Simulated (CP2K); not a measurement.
# AM1 run of BNH2Cl2 (BCl2(NH2))

Aim: the vertical singlet–triplet gap of BNH2Cl2 (BCl2(NH2)) at AM1, from 2 runs. 

The results are computed with CP2K 2026.2.

1 further run of the same task is left out (it didn't finish).

## Step 1: Starting point

BNH2Cl2: 6 atoms, total charge 0, spin state singlet. As SMILES, `NB(Cl)Cl`. The coordinates come from a GFN2-xTB relaxation.

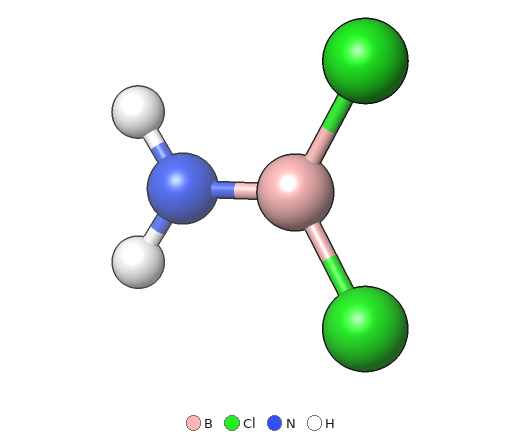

The structure, seen from a chosen angle (boron pink, chlorine green, nitrogen blue, hydrogen white).

## Step 2: Energy and gradient at AM1

run.inp

```
&GLOBAL
 PROJECT_NAME run
 RUN_TYPE ENERGY_FORCE
 PRINT_LEVEL MEDIUM
&END GLOBAL

&FORCE_EVAL
 METHOD Quickstep
 &DFT
  &QS
   METHOD AM1
   EPS_DEFAULT 1.0E-10
   &SE
    &COULOMB
     CUTOFF [angstrom] 50
     RC_RANGE [angstrom] 0
    &END COULOMB
    &EXCHANGE
     CUTOFF [angstrom] 50
     RC_RANGE [angstrom] 0
    &END EXCHANGE
   &END SE
  &END QS
  &POISSON
   PERIODIC NONE
   POISSON_SOLVER ANALYTIC
  &END POISSON
  &SCF
   SCF_GUESS ATOMIC
   EPS_SCF 1.0E-07
   MAX_SCF 30
   &OT
    MINIMIZER DIIS
    PRECONDITIONER FULL_ALL
   &END OT
   &OUTER_SCF
    EPS_SCF 1.0E-07
    MAX_SCF 10
   &END OUTER_SCF
  &END SCF
  &PRINT
   &MOMENTS
    PERIODIC F
    REFERENCE COM
    MAX_MOMENT 1
   &END MOMENTS
   &MO_CUBES
    NLUMO 3
    NHOMO -1
    WRITE_CUBE F
   &END MO_CUBES
   &HIRSHFELD OFF
   &END HIRSHFELD
  &END PRINT
 &END DFT
 &SUBSYS
  &CELL
   ABC 13.3 13.5 10.9
   PERIODIC NONE
  &END CELL
  &COORD
   B      0.292890     0.511460     0.004020
   Cl     1.965580     0.537960     0.461330
   Cl    -0.517930     1.975810    -0.445570
   N     -0.398200    -0.689810    -0.003320
   H     -1.366870    -0.767900    -0.264590
   H      0.024530    -1.567520     0.248130
  &END COORD
  &TOPOLOGY
   &CENTER_COORDINATES
   &END CENTER_COORDINATES
  &END TOPOLOGY
 &END SUBSYS
 &PRINT
  &FORCES ON
  &END FORCES
 &END PRINT
&END FORCE_EVAL
```

Command:

```bash
$ OMP_NUM_THREADS=1 cp2k.psmp -i run.inp > run.out 2>&1
```

The log of the run:

```text
CP2K| version string:                                       CP2K version 2026.2
[...]
 GLOBAL| Method name                                                        CP2K
[...]
 GLOBAL| Run type                                                   ENERGY_FORCE
[...]
                             - Atoms:                                          6
[...]
                             - Spherical basis functions:                     18
[...]
 Number of electrons:                                                         24
[...]
     1 OT DIIS     0.15E+00    0.0     0.46935190       -34.7534604413 -3.48E+01
[...]
    12 OT DIIS     0.15E+00    0.0     0.00000009       -38.7924510576 -2.28E-12
  *** SCF run converged in    12 steps ***
  Core-core repulsion energy [eV]:                           1266.74328305307927
  Core Hamiltonian energy [eV]:                             -1722.11814335989811
  Two-electron integral energy [eV]:                        -1200.44283231427971
  Electronic energy [eV]:                                   -2322.33955951703774
  Total energy [eV]:                                        -1055.59627646395870
  Atomic reference energy [eV]:                              1051.13233919461300
  Heat of formation [kcal/mol]:                              -102.94084707433028
[...]
 SE_DIPOLE| Moment [Debye]          1.37039857       2.37250030       0.02307384
 SE_DIPOLE| Derivative [a.u.]       0.00000000       0.00000000       0.00000000
 *** WARNING in qs_scf_post_se.F:140 :: Printing of MO cube files not ***
 *** implemented for Semi-Empirical method.                           ***
 ENERGY| Total FORCE_EVAL ( QS ) energy [hartree]            -38.792451057561259
 FORCES| Atomic forces [hartree/bohr]
 FORCES|   Atom     x               y               z               |f|
 FORCES|      1 -2.48119170E-02 -4.35289191E-02 -3.80820283E-04   5.01053195E-02
 FORCES|      2  4.09129259E-03  4.19446133E-03  5.74865946E-04   5.88749962E-03
 FORCES|      3  1.39482299E-03  5.77348900E-03 -4.66550368E-04   5.95788348E-03
 FORCES|      4  2.92860059E-03  4.98625863E-03 -9.41421973E-05   5.78345393E-03
 FORCES|      5  1.76756451E-02  9.01486924E-03  3.69703424E-03   2.01832693E-02
 FORCES|      6 -1.27844427E-03  1.95598409E-02 -3.33038734E-03   1.98824866E-02
 FORCES| Sum    -1.38777878E-17 -5.82867088E-16 -1.21430643E-17
 FORCES| Total atomic force                                       5.83158717E-16
[...]
```

Wall time 0.56 s (1 thread of Arm Neoverse V2, shared host).

## Step 3: The triplet

job.inp

```
&FORCE_EVAL
  METHOD QS
  &DFT
    MULTIPLICITY 3
    UKS T
    &QS
      METHOD AM1
      EPS_DEFAULT 1.0E-10
      &SE
        &COULOMB
          CUTOFF [angstrom] 50
          RC_RANGE [angstrom] 0
        &END COULOMB
        &EXCHANGE
          CUTOFF [angstrom] 50
          RC_RANGE [angstrom] 0
        &END EXCHANGE
      &END SE
    &END QS
    &POISSON
      PERIODIC NONE
      POISSON_SOLVER ANALYTIC
    &END POISSON
    &SCF
      SCF_GUESS ATOMIC
      EPS_SCF 1.0E-07
      MAX_SCF 80
      ADDED_MOS 8
      &DIAGONALIZATION
        ALGORITHM STANDARD
      &END DIAGONALIZATION
      &MIXING
        METHOD DIRECT_P_MIXING
        ALPHA 0.4
      &END MIXING
    &END SCF
    &PRINT
      &MOMENTS
        PERIODIC F
        REFERENCE COM
        MAX_MOMENT 1
      &END MOMENTS
      &MO ON
        ENERGIES T
        OCCUPATION_NUMBERS T
        NDIGITS 6
        &EACH
          QS_SCF 0
        &END EACH
        ADD_LAST NUMERIC
      &END MO
      &HIRSHFELD OFF
      &END HIRSHFELD
    &END PRINT
  &END DFT
  &SUBSYS
    ! box in angstrom
    &CELL
      ABC 13.3 13.5 10.9
      PERIODIC NONE
    &END CELL
    &COORD
      B      0.292890     0.511460     0.004020
      Cl     1.965580     0.537960     0.461330
      Cl    -0.517930     1.975810    -0.445570
      N     -0.398200    -0.689810    -0.003320
      H     -1.366870    -0.767900    -0.264590
      H      0.024530    -1.567520     0.248130
    &END COORD
    &TOPOLOGY
      &CENTER_COORDINATES
      &END CENTER_COORDINATES
    &END TOPOLOGY
  &END SUBSYS
  &PRINT
    &FORCES ON
    &END FORCES
  &END PRINT
&END FORCE_EVAL

&GLOBAL
  PROJECT job
  RUN_TYPE ENERGY_FORCE
  PRINT_LEVEL MEDIUM
&END GLOBAL
```

Command:

```bash
$ OMP_NUM_THREADS=1 cp2k.psmp -i job.inp > job.out 2>&1
```

The log of the run:

```text
CP2K| version string:                                       CP2K version 2026.2
[...]
 GLOBAL| Method name                                                        CP2K
[...]
 GLOBAL| Run type                                                   ENERGY_FORCE
[...]
 *** WARNING in qs_environment.F:2191 :: More ADDED_MOs requested for beta ***
 *** spin than available.                                                  ***
 *** WARNING in qs_environment.F:2210 :: More added MOs requested than     ***
 *** available. The full set of unoccupied MOs will be used. Use           ***
 *** 'ADDED_MOS -1' to always use all available MOs and to get rid of this ***
[...]
                             - Atoms:                                          6
[...]
                             - Spherical basis functions:                     18
[...]
 Number of electrons:                                                         13
[...]
     1 P_Mix/Diag. 0.40E+00    0.0     0.58217421       -34.4216384565 -3.44E+01
[...]
    46 DIIS/Diag.  0.76E-07    0.0     0.00000009       -38.6550880016 -6.39E-14
  *** SCF run converged in    46 steps ***
  Core-core repulsion energy [eV]:                           1266.74328305307927
  Core Hamiltonian energy [eV]:                             -1712.21132701025590
  Two-electron integral energy [eV]:                        -1212.78078732867311
  Electronic energy [eV]:                                   -2318.60172067459280
  Total energy [eV]:                                        -1051.85843762151308
  Atomic reference energy [eV]:                              1051.13233919461300
  Heat of formation [kcal/mol]:                               -16.74422883084284
[...]
 SE_DIPOLE| Moment [Debye]          2.67226485       4.63454390       0.03603543
 SE_DIPOLE| Derivative [a.u.]       0.00000000       0.00000000       0.00000000
 ENERGY| Total FORCE_EVAL ( QS ) energy [hartree]            -38.655088001637239
 FORCES| Atomic forces [hartree/bohr]
 FORCES|   Atom     x               y               z               |f|
 FORCES|      1  4.02732976E-02  6.98738975E-02  7.04335715E-04   8.06523164E-02
 FORCES|      2  1.52857654E-02  3.57744768E-03  3.61269364E-03   1.61091375E-02
 FORCES|      3 -4.64324141E-03  1.51171977E-02 -3.63550455E-03   1.62267141E-02
 FORCES|      4 -4.99067457E-02 -8.68456001E-02 -9.21692483E-04   1.00168314E-01
 FORCES|      5 -2.51060617E-03  4.02172485E-04 -6.62609635E-04   2.62753451E-03
 FORCES|      6  1.50153033E-03 -2.12511520E-03  9.02777312E-04   2.75421764E-03
 FORCES| Sum    -4.99600361E-16 -1.01307851E-15  3.55618313E-16
 FORCES| Total atomic force                                       1.18422674E-15
[...]
```

It took 0.3 s on 1 thread of Arm Neoverse V2, shared host.

## Step 4: Outcome

Level: AM1.

| quantity | value |
| --- | --- |
| singlet: total energy | -38.79245 Eh |
| singlet: dipole moment | 2.74 D |
| singlet: heat of formation at this unrelaxed shape | -102.9 kcal/mol |
| singlet: largest force on an atom | 2.577 eV/Å |
| triplet: total energy | -38.65509 Eh |
| triplet: dipole moment | 5.35 D |
| triplet: HOMO energy (highest over α and β) | -7.15 eV |
| triplet: LUMO energy (lowest over α and β) | -2.69 eV |
| triplet: heat of formation at this unrelaxed shape | -16.7 kcal/mol |
| triplet: largest force on an atom | 5.151 eV/Å |
| vertical energy of the triplet above the singlet | 3.738 eV |

What this shows: At this shape the triplet lies 3.74 eV (86 kcal/mol) above the singlet. The largest force (singlet) is 2.58 eV/Å: the shape isn't a stationary point for this species at this level.
